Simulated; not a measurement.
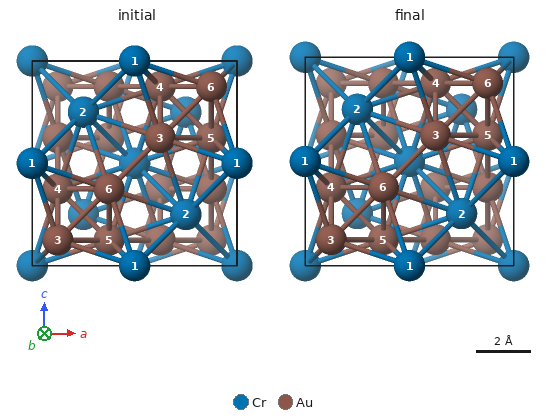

The structure of solid CrAu₂ (a generated structure, set up in Fd-3m) (coarse preliminary run) before (left) and after (right) a relaxation, at one scale.

A ball-and-stick model of the conventional cell (4 times the calculation's cell), seen along the b axis. Lengths and directions refer to the drawn axes.

All numbers below come from DFT PBE, scalar-relativistic, plane waves, PAW. Settings: plane-wave cutoff 420 eV; k-point mesh 4 × 4 × 4; occupations gaussian; smearing width 0.1 eV; collinear spin; cell and atoms relaxed; force threshold 0.04 eV/Å; at most 70 steps.

Describe what moved and what it gained.

The atoms keep their places relative to the cell (all moves are under 0.005 Å). The drawn cell changes as follows: a = b = c 7.587 → 7.724 Å (+1.8 %); the volume changes by +5.5 %. Some distances before and after: Cr1–Cr2 3.285 → 3.345 Å, Cr1–Au3 3.145 → 3.202 Å, Au3–Au4 2.682 → 2.731 Å. The space group stays Fd-3m (No. 227). The energy falls by 0.119 eV per cell of the calculation in 3 accepted moves (4 points after the start). All forces vanish by symmetry, so only the cell relaxes. Pressure: 6.65 GPa at the start and 0.00 GPa at the end. At 1 point the geometry stayed and the basis and grid were re-selected for the new cell (energy shift of 2.3 meV per cell of the calculation at most each time).

The PBE cell relaxation behind this (6 atoms in its input) took 34 s (wall time) on one thread of Arm Neoverse V2, with a peak memory of 0.46 GiB. The command was `dft run input.yaml --threads 1 --pin off --max-ram 2560MiB --backend cpu --events-out ev --progress --plain --runs-dir out`. The host was shared with other jobs. The program was a development build.
